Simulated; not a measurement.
The calculation's input:

```
crystal:
  periodic: [false, false, false]
  atoms:
    - symbol: C
      position_ang: [-4.746652, 1.064548, 1.200862]
    - symbol: C
      position_ang: [-4.227475, 0.387350, 0.155564]
    - symbol: C
      position_ang: [-5.068074, -0.176932, -0.959401]
    - symbol: C
      position_ang: [-2.757050, 0.153133, 0.042932]
    - symbol: C
      position_ang: [-1.642280, 0.616138, 1.017355]
    - symbol: C
      position_ang: [-0.875331, -0.161152, -0.128356]
    - symbol: C
      position_ang: [1.247591, -1.478085, 0.760826]
    - symbol: C
      position_ang: [2.422020, -2.202481, 0.714288]
    - symbol: C
      position_ang: [3.663436, -1.951194, 0.013291]
    - symbol: C
      position_ang: [4.254538, -0.745256, -0.229399]
    - symbol: C
      position_ang: [3.693943, 0.582862, 0.194974]
    - symbol: C
      position_ang: [4.776235, 1.620660, 0.500620]
    - symbol: C
      position_ang: [2.797328, 0.980090, -0.956276]
    - symbol: C
      position_ang: [1.504697, 0.575951, -1.097196]
    - symbol: C
      position_ang: [-2.022336, -1.225346, -0.009612]
    - symbol: C
      position_ang: [-1.816000, 0.598067, -1.122522]
    - symbol: B
      position_ang: [0.694611, -0.344383, -0.147554]
    - symbol: H
      position_ang: [-4.100090, 1.463752, 1.998307]
    - symbol: H
      position_ang: [-5.830405, 1.241960, 1.291807]
    - symbol: H
      position_ang: [-4.762236, 0.247676, -1.939839]
    - symbol: H
      position_ang: [-4.930154, -1.276643, -1.042079]
    - symbol: H
      position_ang: [-6.145881, 0.028445, -0.811940]
    - symbol: H
      position_ang: [-1.449285, 1.707601, 1.075907]
    - symbol: H
      position_ang: [-1.629485, 0.144927, 2.022386]
    - symbol: H
      position_ang: [0.490707, -1.941041, 1.423776]
    - symbol: H
      position_ang: [2.426488, -3.166457, 1.261215]
    - symbol: H
      position_ang: [4.237965, -2.851428, -0.268099]
    - symbol: H
      position_ang: [5.218752, -0.731740, -0.768855]
    - symbol: H
      position_ang: [3.053116, 0.416512, 1.088023]
    - symbol: H
      position_ang: [5.423255, 1.794866, -0.385080]
    - symbol: H
      position_ang: [5.426168, 1.286169, 1.333602]
    - symbol: H
      position_ang: [4.325124, 2.592431, 0.784452]
    - symbol: H
      position_ang: [3.268677, 1.626246, -1.722982]
    - symbol: H
      position_ang: [0.966950, 1.000630, -1.966235]
    - symbol: H
      position_ang: [-2.057310, -1.829982, 0.920910]
    - symbol: H
      position_ang: [-2.195403, -1.854703, -0.907799]
    - symbol: H
      position_ang: [-1.656702, 1.691658, -1.228731]
    - symbol: H
      position_ang: [-1.979502, 0.115121, -2.109146]
basis:
  gaussian:
    orbitals: def2-SVP
total_charge: 0
hamiltonian:
  xc: pbe0
output:
  forces: true
  orbitals: {seedname: orbitals}
```

Command:

```sh
dft run input.yaml --threads 8 --pin off --max-ram 20880MiB --events-out events.jsonl --progress --plain --runs-dir runs
```

Geometry: PBE-D3(BJ)/def2-SVP.

Theory: isolated molecule in a Gaussian basis; Kohn-Sham density functional theory, functional PBE0.

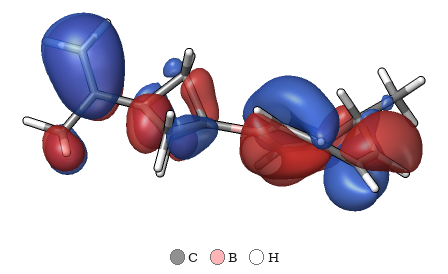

C16H21B (SMILES C=C(C)[C@]12C[C@](B3/C=C\C=C/[C@H](C)/C=C\3)(C1)C2). The HOMO at ±0.06 Å⁻³ᐟ² (blue and red are the two phases), seen at an oblique angle.

> What is the character of this orbital?

By Hirshfeld shares it lies mainly on C1 (about 20 %), C2 (about 15 %), C10 (about 10 %), C7 (about 10 %) and C9 (about 10 %). Its energy is −6.72 eV.

Cost: the run behind this (38 atoms in its input) took 6 s (wall time) on 8 threads of Intel Xeon 6975P-C (Granite Rapids). The host was shared, and the program was a development build.
